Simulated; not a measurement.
## A single-molecule junction: meta-phenylene with thiolate ends, between Au (111) faces with adatoms

Wanted: the relaxed junction, T(E), conductance and thermopower.

Method: DFT PBE, plane waves, PAW; relaxation of a junction, electrodes held but for their tips, in the first sound run; inputs show where later runs differ.

## Step 1: The starting structure

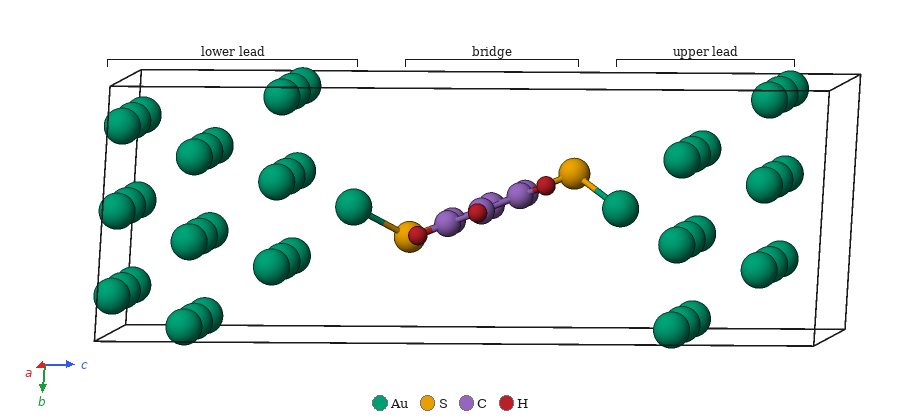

The cell as given, from the side, with the c axis across the page (gold teal, sulfur orange, carbon purple, hydrogen red).

The cell holds 59 atoms: 47 Au, 2 S, 6 C and 4 H. Its edges and angles: a = 8.825 Å, b = 8.825 Å, c = 22.378 Å, α = 90.0°, β = 90.0°, γ = 60.0°. Electrodes: Au (111) 3x3 face with an adatom; the apex atoms were set 8.304 Å apart; the free molecule is Sc1cccc(S)c1. Regions: lower lead, 28 atoms (28 Au); bridge, 12 atoms (2 S, 6 C and 4 H); upper lead, 19 atoms (19 Au). The structure is stacked along c, and the current runs across the ab planes.

## Step 2: Relaxing the junction

The bridge and the electrodes' tips relax, while 45 atoms stay at the lead's spacing, so that the ends still repeat as a lead.

input.yaml reads:

```yaml
crystal:
  lattice:
    - [8.8246926292, 0.0, 0.0]
    - [4.4123463146, 7.6424079975, 0.0]
    - [0.0, 0.0, 22.3783498848]
  atoms:
    - { symbol: Au, position: [0.833333333, 0.833333333, 0.0] }
    - { symbol: Au, position: [0.833333333, 0.166666667, 0.0] }
    - { symbol: Au, position: [0.833333333, 0.5, 0.0] }
    - { symbol: Au, position: [0.166666667, 0.833333333, 0.0] }
    - { symbol: Au, position: [0.166666667, 0.166666667, 0.0] }
    - { symbol: Au, position: [0.166666667, 0.5, 0.0] }
    - { symbol: Au, position: [0.5, 0.833333333, 0.0] }
    - { symbol: Au, position: [0.5, 0.166666667, 0.0] }
    - { symbol: Au, position: [0.5, 0.5, 0.0] }
    - { symbol: Au, position: [0.944444444, 0.944444444, 0.107325926] }
    - { symbol: Au, position: [0.944444444, 0.277777778, 0.107325926] }
    - { symbol: Au, position: [0.944444444, 0.611111111, 0.107325926] }
    - { symbol: Au, position: [0.277777778, 0.944444444, 0.107325926] }
    - { symbol: Au, position: [0.277777778, 0.277777778, 0.107325926] }
    - { symbol: Au, position: [0.277777778, 0.611111111, 0.107325926] }
    - { symbol: Au, position: [0.611111111, 0.944444444, 0.107325926] }
    - { symbol: Au, position: [0.611111111, 0.277777778, 0.107325926] }
    - { symbol: Au, position: [0.611111111, 0.611111111, 0.107325926] }
    - { symbol: Au, position: [0.055555556, 0.055555556, 0.214651852] }
    - { symbol: Au, position: [0.055555556, 0.388888889, 0.214651852] }
    - { symbol: Au, position: [0.055555556, 0.722222222, 0.214651852] }
    - { symbol: Au, position: [0.388888889, 0.055555556, 0.214651852] }
    - { symbol: Au, position: [0.388888889, 0.388888889, 0.214651852] }
    - { symbol: Au, position: [0.388888889, 0.722222222, 0.214651852] }
    - { symbol: Au, position: [0.722222222, 0.055555556, 0.214651852] }
    - { symbol: Au, position: [0.722222222, 0.388888889, 0.214651852] }
    - { symbol: Au, position: [0.722222222, 0.722222222, 0.214651852] }
    - { symbol: Au, position: [0.5, 0.5, 0.314464963] }
    - { symbol: S, position: [0.279083238, 0.63029554, 0.38550769] }
    - { symbol: C, position: [0.417710338, 0.556806888, 0.44938665] }
    - { symbol: C, position: [0.575780159, 0.557371168, 0.449663757] }
    - { symbol: C, position: [0.683510528, 0.500000748, 0.500000071] }
    - { symbol: C, position: [0.633150166, 0.442630459, 0.55033632] }
    - { symbol: C, position: [0.474515961, 0.443194951, 0.550613294] }
    - { symbol: C, position: [0.367294972, 0.500000953, 0.499999935] }
    - { symbol: S, position: [0.409377133, 0.369706299, 0.614492164] }
    - { symbol: H, position: [0.616406501, 0.602588386, 0.410925894] }
    - { symbol: H, position: [0.806716029, 0.500000628, 0.500000122] }
    - { symbol: H, position: [0.718993515, 0.397413155, 0.589074238] }
    - { symbol: H, position: [0.244007138, 0.500000978, 0.499999872] }
    - { symbol: Au, position: [0.5, 0.5, 0.685535037] }
    - { symbol: Au, position: [0.277777778, 0.277777778, 0.785348148] }
    - { symbol: Au, position: [0.277777778, 0.611111111, 0.785348148] }
    - { symbol: Au, position: [0.277777778, 0.944444444, 0.785348148] }
    - { symbol: Au, position: [0.611111111, 0.277777778, 0.785348148] }
    - { symbol: Au, position: [0.611111111, 0.611111111, 0.785348148] }
    - { symbol: Au, position: [0.611111111, 0.944444444, 0.785348148] }
    - { symbol: Au, position: [0.944444444, 0.277777778, 0.785348148] }
    - { symbol: Au, position: [0.944444444, 0.611111111, 0.785348148] }
    - { symbol: Au, position: [0.944444444, 0.944444444, 0.785348148] }
    - { symbol: Au, position: [0.388888889, 0.388888889, 0.892674074] }
    - { symbol: Au, position: [0.388888889, 0.722222222, 0.892674074] }
    - { symbol: Au, position: [0.388888889, 0.055555556, 0.892674074] }
    - { symbol: Au, position: [0.722222222, 0.388888889, 0.892674074] }
    - { symbol: Au, position: [0.722222222, 0.722222222, 0.892674074] }
    - { symbol: Au, position: [0.722222222, 0.055555556, 0.892674074] }
    - { symbol: Au, position: [0.055555556, 0.388888889, 0.892674074] }
    - { symbol: Au, position: [0.055555556, 0.722222222, 0.892674074] }
    - { symbol: Au, position: [0.055555556, 0.055555556, 0.892674074] }
kpoints:
  mp_grid: { grid: [2, 2, 1] }
scf:
  occupations: { method: fermi_dirac, width: 0.1 }
hamiltonian:
  xc: pbe
relax:
  constraints:
    - { sites: [0, 1, 2, 3, 4, 5, 6, 7, 8, 9, 10, 11, 12, 13, 14, 15, 16, 17, 18, 19, 20, 21, 22, 23, 24, 25, 26, 41, 42, 43, 44, 45, 46, 47, 48, 49, 50, 51, 52, 53, 54, 55, 56, 57, 58] }
  f_tol: 0.05
  max_steps: 35
```

Launch:

```console
$ dft run input.yaml --threads 4 --pin off --max-ram 16384MiB --backend cpu --events-out ev --progress --plain --runs-dir out
```

Numbers of over 12 decimals in the logs are rounded to 6 here.

Output:

```text
Warning: the atoms were moved onto the symmetric positions of the space group found under crystal.symmetry.tolerance 1.0e-5 (fractional; no operation is sought that the atoms, as they stand in a round, miss by more than twice it, and no atom is moved by as much as it), and the run uses the moved positions. Before a round's move an operation carried an atom to 1.36e-5 Å from where it should land, the largest such dist [...]
Engine: dft, aarch64-unknown-linux-gnu
Pseudopotentials: kind: paw
Pseudopotential: Au, paw, valence charge 19, recommended cutoff 420 eV (normal), Au.paw
Pseudopotential: S, paw, valence charge 6, recommended cutoff 420 eV (normal), S.paw
Pseudopotential: C, paw, valence charge 4, recommended cutoff 420 eV (normal), C.paw
Pseudopotential: H, paw, valence charge 1, recommended cutoff 420 eV (normal), H.paw
Functional definition: PBE
  parameter kappa = 0.804
  parameter beta = 0.066725
  exchange = pbe_x(kappa = kappa, mu = beta*pi^2/3)
  correlation = pbe_c(beta = beta)
Crystal: 59 atoms, lattice volume = 1509.238 Å³
Basis set: ecut = 420 eV, 29493 PW (Γ), exchange–correlation on 120×120×300 points (8 copies of the dense FFT grid, shifted against one another)
Bands: 560, of which v1, the nominal top of the filled ones, is band 467 counted from 1 (466 counted from 0)
Symmetry: 2 space group operations
Space group: C2 (ITA 5), of the structure as read, at distance tolerance 1.1e-4 Å
k-points: 3 of 4
Non-local potential: Au, projectors of the file, l = 0: 3, l = 1: 2, l = 2: 2, l = 3: 1
Non-local potential: S, projectors of the file, l = 0: 2, l = 1: 2, l = 2: 2
Non-local potential: C, projectors of the file, l = 0: 2, l = 1: 2, l = 2: 1
Non-local potential: H, projectors of the file, l = 0: 2, l = 1: 1
PAW form: soft (Blöchl's): semilocal exchange-correlation on the pseudo side does not see the compensation charge
PAW one-centre angular grid: Au, 590 points (default); XC on 64 Gauss nodes
PAW one-centre angular grid: S, 110 points (default); XC on 64 Gauss nodes
PAW one-centre angular grid: C, 110 points (default); XC on 64 Gauss nodes
PAW one-centre angular grid: H, 110 points (default); XC on 64 Gauss nodes
Initial density: superposition of atomic densities (neutral atoms: chi_scale 0, normalization atom), corrected by the library's trained network
Initial wavefunctions: pseudopotential atomic-orbital guess
Functional: x = pbe(κ = 0.804, μ = 0.219515), c = pbe(β = 0.066725)
SCF iter   1: F=—  HF=-621383.271505 eV  |F-HF|=—  |Δ(HF+E_count)|=         —  Δρ=4.91e-3  dr2=6.79e0  ethr=1.77e-3  ⟨swp⟩=6.0  Hψ=6417  notcnv=0  defer=37
preconditioner: auto → LDOS  [metal: Δε(μ)=0.062 eV  Ē_g=8.924 eV  σ=0.100 eV  W_gap=0.15  n_scr=412 (ndim 8)  ℏωp=22.6 eV  f_vac=0.335  D(μ)=33.71/eV (n_scr^D=212)  β→1.0]
SCF iter   2: F=—  HF=-621383.132415 eV  |F-HF|=—  |Δ(HF+E_count)|=   1.39e-1  Δρ=7.45e-3  dr2=6.15e0  ethr=7.28e-4  ⟨swp⟩=2.0  Hψ=2233  notcnv=0  defer=191
SCF iter   3: F=—  HF=-621382.881006 eV  |F-HF|=—  |Δ(HF+E_count)|=   2.51e-1  Δρ=1.50e-3  dr2=2.13e-1  ethr=6.59e-4  ⟨swp⟩=1.7  Hψ=1935  notcnv=0  defer=178
SCF iter   4: F=—  HF=-621382.871465 eV  |F-HF|=—  |Δ(HF+E_count)|=   9.54e-3  Δρ=8.95e-4  dr2=4.29e-2  ethr=2.28e-5  ⟨swp⟩=2.0  Hψ=2321  notcnv=0  defer=178
SCF iter   5: F=—  HF=-621382.869902 eV  |F-HF|=—  |Δ(HF+E_count)|=   1.56e-3  Δρ=7.61e-4  dr2=6.65e-2  ethr=4.60e-6  ⟨swp⟩=2.0  Hψ=2512  notcnv=0  defer=178
SCF iter   6: F=—  HF=-621382.866124 eV  |F-HF|=—  |Δ(HF+E_count)|=   3.78e-3  Δρ=2.51e-4  dr2=7.36e-3  ethr=4.60e-6  ⟨swp⟩=2.0  Hψ=2299  notcnv=0  defer=178
SCF iter   7: F=—  HF=-621382.865496 eV  |F-HF|=—  |Δ(HF+E_count)|=   6.28e-4  Δρ=6.04e-5  dr2=1.30e-4  ethr=7.89e-7  ⟨swp⟩=2.0  Hψ=2008  notcnv=0  defer=180
SCF iter   8: F=-621382.865442 eV  HF=-621382.865480 eV  |F-HF|=3.85e-5  |Δ(HF+E_count)|=   1.63e-5  Δρ=3.44e-5  dr2=4.42e-5  ethr=6.70e-9  ⟨swp⟩=3.0  Hψ=6228  notcnv=0
SCF 1 converged in 8 iterations: F = -621382.865442 eV  dr2 = 4.42e-5
  greatest PAW one-centre occupation: 1.000 electrons in one spin orbital (limit 2), on the Au atom at site 45 (counted from 0), in its partial waves of l = 0
relax step   1: F+E_penalty+E_count = -621382.86544151 eV  Δ(F+E_penalty+E_count) = +0.000e0 eV  max|allowed force component| = 7.118e-1 eV/Å  Δτ_max = 0.0000 Å  (8 SCF iters, dr2 threshold 6.25e-5 eV, accepted)
Initial density: handed on by an earlier stage of this run
Initial wavefunctions: those handed on with the density
iter 1 solved again at ethr=5.45e-5 eV; its pass at ethr=3.10e-3 eV (dr2=5.09e-1 eV) is discarded
SCF iter   1: F=—  HF=-621382.996631 eV  |F-HF|=—  |Δ(HF+E_count)|=         —  Δρ=8.07e-3  dr2=5.09e-1  ethr=5.45e-5  ⟨swp⟩=2.0  Hψ=6465  notcnv=0  defer=164
preconditioner: auto → LDOS  [metal: Δε(μ)=0.133 eV  Ē_g=9.030 eV  σ=0.100 eV  W_gap=0.30  n_scr=412 (ndim 8)  ℏωp=22.6 eV  f_vac=0.338  D(μ)=31.81/eV (n_scr^D=186)  β→1.0]
SCF iter   2: F=—  HF=-621382.937071 eV  |F-HF|=—  |Δ(HF+E_count)|=   5.96e-2  Δρ=2.43e-3  dr2=1.52e-1  ethr=5.45e-5  ⟨swp⟩=3.0  Hψ=2927  notcnv=0  defer=164
SCF iter   3: F=—  HF=-621382.898206 eV  |F-HF|=—  |Δ(HF+E_count)|=   3.89e-2  Δρ=1.02e-3  dr2=2.66e-2  ethr=1.63e-5  ⟨swp⟩=3.0  Hψ=2859  notcnv=0  defer=164
SCF iter   4: F=—  HF=-621382.892449 eV  |F-HF|=—  |Δ(HF+E_count)|=   5.76e-3  Δρ=2.68e-4  dr2=1.54e-3  ethr=2.85e-6  ⟨swp⟩=2.0  Hψ=2621  notcnv=0  defer=171
SCF iter   5: F=—  HF=-621382.892192 eV  |F-HF|=—  |Δ(HF+E_count)|=   2.58e-4  Δρ=1.00e-4  dr2=3.14e-4  ethr=1.65e-7  ⟨swp⟩=3.0  Hψ=3106  notcnv=0  defer=171
SCF iter   6: F=—  HF=-621382.892142 eV  |F-HF|=—  |Δ(HF+E_count)|=   4.96e-5  Δρ=3.14e-5  dr2=3.18e-5  ethr=3.36e-8  ⟨swp⟩=3.0  Hψ=2315  notcnv=0  defer=171
SCF iter   7: F=-621382.892138 eV  HF=-621382.892140 eV  |F-HF|=2.36e-6  |Δ(HF+E_count)|=   1.69e-6  Δρ=1.05e-5  dr2=3.17e-6  ethr=3.39e-9  ⟨swp⟩=4.0  Hψ=4914  notcnv=0
SCF 2 converged in 7 iterations: F = -621382.892138 eV  dr2 = 3.17e-6
relax step   2: F+E_penalty+E_count = -621382.89213787 eV  Δ(F+E_penalty+E_count) = -2.670e-2 eV  max|allowed force component| = 1.202e0 eV/Å  Δτ_max = 0.1942 Å  (7 SCF iters, dr2 threshold 3.17e-5 eV, accepted)
SCF iter   1: F=—  HF=-621383.055898 eV  |F-HF|=—  |Δ(HF+E_count)|=         —  Δρ=4.90e-3  dr2=1.61e-1  ethr=1.71e-4  ⟨swp⟩=4.0  Hψ=4123  notcnv=0  defer=202
preconditioner: auto → LDOS  [metal: Δε(μ)=0.122 eV  Ē_g=9.029 eV  σ=0.100 eV  W_gap=0.28  n_scr=412 (ndim 8)  ℏωp=22.6 eV  f_vac=0.337  D(μ)=31.98/eV (n_scr^D=186)  β→1.0]
SCF iter   2: F=—  HF=-621383.032403 eV  |F-HF|=—  |Δ(HF+E_count)|=   2.35e-2  Δρ=1.27e-3  dr2=3.94e-2  ethr=1.73e-5  ⟨swp⟩=3.0  Hψ=3561  notcnv=0  defer=191
[...]
Internal energy: -621382.139557 eV  (E = F + TS)
E sigma→0 (E₀):  -621382.644560 eV
Entropy (-TS):   -1.010005 eV (-17.119 meV/atom)
Fermi energy:    9.151811 eV
--- Per-component energies (eV) ---
  E_band       = -19573.880438
  E_kinetic    = 29190.202783
  E_local      = -754754.016883  (includes V_loc(G=0)·N_el)
  E_nonlocal   = 3725.054115
  E_hartree    = 366392.964158
  E_xc         = -11199.040218
  E_vxc        = -13463.335878  (∫ρ·V_xc dr)
  E_paw        = -458019.378486  (= ΣΔE_a)
  E_vpaw       = -17057.664820  (= ΣTr[D̂ρ^β])
  E_aug_tail   = 0.060158  (compensation charges beyond the density's cutoff)
  E_ewald      = 203282.014815
  E_smearing   = -1.010005  (= −TS)
  E_closure    = 0.000000  (closes the sum)
  Σ components = -621383.149563   (vs F -621383.149563, Δ=0.00e0)
--- Forces (eV/Å), atoms counted from 1 ---
  atom   1  Au     0.00477389     0.01825437    -0.01257390
  atom   2  Au     0.00707263    -0.01743471     0.00694832
  atom   3  Au    -0.00678552     0.00000000     0.00000000
  atom   4  Au    -0.00982482     0.01209096    -0.00749440
  atom   5  Au     0.00477389    -0.01825437     0.01257390
  atom   6  Au     0.01321993     0.00000000     0.00000000
  atom   7  Au     0.00707263     0.01743471    -0.00694832
  atom   8  Au    -0.00982482    -0.01209096     0.00749440
  atom   9  Au    -0.00434208     0.00000000     0.00000000
  atom  10  Au    -0.01707384    -0.00275693    -0.21839752
  atom  11  Au    -0.05150075     0.04720514    -0.18093355
  atom  12  Au    -0.00589480    -0.00269614    -0.24495147
  atom  13  Au    -0.00026482    -0.07978198    -0.15212234
  atom  14  Au     0.05054403     0.04171597    -0.17504772
  atom  15  Au     0.00843521    -0.00728101    -0.29287170
  atom  16  Au     0.01652197    -0.00292270    -0.22162959
  atom  17  Au     0.00406865     0.01183429    -0.32941929
  atom  18  Au    -0.00498085    -0.01367076    -0.30813387
  atom  19  Au     0.00392678     0.00069095     0.09765302
  atom  20  Au    -0.00710304     0.00568607     0.07545371
  atom  21  Au    -0.11376647     0.06160250     0.10770442
  atom  22  Au    -0.00856339    -0.00672674     0.08854190
  atom  23  Au    -0.17315442    -0.25134208     0.22274813
  atom  24  Au     0.02389297     0.49939155    -0.12169391
  atom  25  Au     0.00336449    -0.05721299     0.16000423
  atom  26  Au     0.14598999    -0.19584586     0.25155910
  atom  27  Au     0.11659406     0.06191764     0.10054413
  atom  28  Au    -0.00649263     0.03953555     0.03296163
  atom  29  S      0.01549798    -0.03938403    -0.03912655
  atom  30  C     -0.00769688    -0.01939723    -0.00890100
  atom  31  C     -0.00522318     0.02445839     0.01036037
  atom  32  C      0.00105272     0.00000000     0.00000000
  atom  33  C     -0.00522318    -0.02445839    -0.01036037
  atom  34  C     -0.00769688     0.01939723     0.00890100
  atom  35  C      0.00961472     0.00000000     0.00000000
  atom  36  S      0.01549798     0.03938403     0.03912655
  atom  37  H      0.00212935    -0.01092244     0.00011533
  atom  38  H      0.00227344     0.00000000     0.00000000
  atom  39  H      0.00212935     0.01092244    -0.00011533
  atom  40  H      0.00248015     0.00000000     0.00000000
[...]
atom  48  Au     0.11659406    -0.06191764    -0.10054413
  atom  49  Au    -0.00710304    -0.00568607    -0.07545371
  atom  50  Au    -0.00856339     0.00672674    -0.08854190
  atom  51  Au     0.00843521     0.00728101     0.29287170
  atom  52  Au     0.00406865    -0.01183429     0.32941929
  atom  53  Au    -0.01707384     0.00275693     0.21839752
  atom  54  Au    -0.00498085     0.01367076     0.30813387
  atom  55  Au    -0.05150075    -0.04720514     0.18093355
  atom  56  Au    -0.00026482     0.07978198     0.15212234
  atom  57  Au    -0.00589480     0.00269614     0.24495147
  atom  58  Au     0.05054403    -0.04171597     0.17504772
  atom  59  Au     0.01652197     0.00292270     0.22162959
  max |Σ_I F_I| component: 5.75e-5 eV/Å
--- Relaxed structure (13 steps of the walk, 12 accepted, 0 SCFs on fresh bases) ---
  F+E_penalty+E_count = -621383.14956254 eV   max|allowed force component| = 3.954e-2 eV/Å
  atoms:
    - { symbol: Au, position: [0.833333, 0.833333, 8.103216780184861e-17] }
    - { symbol: Au, position: [0.833333, 0.166666667, 8.103216780184861e-17] }
    - { symbol: Au, position: [0.833333, 0.5, 8.103216780184861e-17] }
    - { symbol: Au, position: [0.166666667, 0.833333, 8.103216780184861e-17] }
    - { symbol: Au, position: [0.1666666665, 0.166666667, 8.103216780184861e-17] }
    - { symbol: Au, position: [0.166667, 0.5, 8.103216780184861e-17] }
    - { symbol: Au, position: [0.500000, 0.833333, 8.103216780184861e-17] }
    - { symbol: Au, position: [0.500000, 0.166666667, 8.103216780184861e-17] }
    - { symbol: Au, position: [0.5, 0.5, 8.103216780184861e-17] }
    - { symbol: Au, position: [0.944444, 0.944444, 0.107326] }
    - { symbol: Au, position: [0.944444, 0.277778, 0.107326] }
    - { symbol: Au, position: [0.944444, 0.611111, 0.107326] }
    - { symbol: Au, position: [0.277778, 0.944444, 0.107326] }
    - { symbol: Au, position: [0.277777778, 0.277778, 0.107326] }
    - { symbol: Au, position: [0.277777778, 0.611111, 0.107326] }
    - { symbol: Au, position: [0.611111, 0.944444, 0.107326] }
    - { symbol: Au, position: [0.611111111, 0.277778, 0.107326] }
    - { symbol: Au, position: [0.611111111, 0.611111, 0.107326] }
    - { symbol: Au, position: [0.055556, 0.055556, 0.214652] }
    - { symbol: Au, position: [0.055556, 0.388888889, 0.214652] }
    - { symbol: Au, position: [0.055556, 0.722222, 0.214652] }
    - { symbol: Au, position: [0.388889, 0.055556, 0.214652] }
    - { symbol: Au, position: [0.388889, 0.388888889, 0.214652] }
    - { symbol: Au, position: [0.388889, 0.722222, 0.214652] }
    - { symbol: Au, position: [0.722222, 0.055556, 0.214652] }
    - { symbol: Au, position: [0.722222, 0.388888889, 0.214652] }
    - { symbol: Au, position: [0.722222, 0.722222, 0.214652] }
    - { symbol: Au, position: [0.494415, 0.507351, 0.311556] }
    - { symbol: S, position: [0.386457, 0.681026, 0.395069] }
    - { symbol: C, position: [0.543332, 0.574898, 0.452124] }
    - { symbol: C, position: [0.702920, 0.574931, 0.452324] }
    - { symbol: C, position: [0.818686, 0.5, 0.500000] }
    - { symbol: C, position: [0.777851, 0.425069, 0.547676] }
    - { symbol: C, position: [0.618230, 0.425102, 0.547876] }
    - { symbol: C, position: [0.501724, 0.5, 0.500000] }
    - { symbol: S, position: [0.567483, 0.318974, 0.604931] }
    - { symbol: H, position: [0.733764, 0.635007, 0.415272] }
    - { symbol: H, position: [0.942240, 0.5, 0.500000] }
    - { symbol: H, position: [0.868770, 0.364993, 0.584728] }
    - { symbol: H, position: [0.378319, 0.5, 0.5] }
    - { symbol: Au, position: [0.501765, 0.492649, 0.688444] }
    - { symbol: Au, position: [0.277777778, 0.277778, 0.785348] }
    - { symbol: Au, position: [0.277777778, 0.611111, 0.785348] }
    - { symbol: Au, position: [0.277778, 0.944444, 0.785348] }
    - { symbol: Au, position: [0.611111111, 0.277778, 0.785348] }
    - { symbol: Au, position: [0.611111111, 0.611111, 0.785348] }
    - { symbol: Au, position: [0.611111, 0.944444, 0.785348] }
    - { symbol: Au, position: [0.944444, 0.277778, 0.785348] }
    - { symbol: Au, position: [0.944444, 0.611111, 0.785348] }
    - { symbol: Au, position: [0.944444, 0.944444, 0.785348] }
    - { symbol: Au, position: [0.388889, 0.388888889, 0.892674] }
    - { symbol: Au, position: [0.388889, 0.722222, 0.892674] }
    - { symbol: Au, position: [0.388889, 0.055556, 0.892674] }
    - { symbol: Au, position: [0.722222, 0.388888889, 0.892674] }
    - { symbol: Au, position: [0.722222, 0.722222, 0.892674] }
    - { symbol: Au, position: [0.722222, 0.055556, 0.892674] }
    - { symbol: Au, position: [0.055556, 0.388888889, 0.892674] }
    - { symbol: Au, position: [0.055556, 0.722222, 0.892674] }
    - { symbol: Au, position: [0.055556, 0.055556, 0.892674] }
[key lines of the parts left out:]
SCF converged after 6 iterations
Free energy (F): -621383.149563 eV
```

Wall time 15 min (4 threads of Arm Neoverse V1, shared host); peak memory 8.8 GiB.

This run has no spin polarisation although its electron count is odd.

(Continued in part 2 of 3.)

[Logs are printed without paths, hosts, clocks, repeated set-up lines and the standing remarks that a program may print on its own settings, such as how far it seeks lower states.]

[Hosts, paths, dates, database ids (printed as entryN), source tags and the programs' standing remarks are cut or masked in the printed files.]
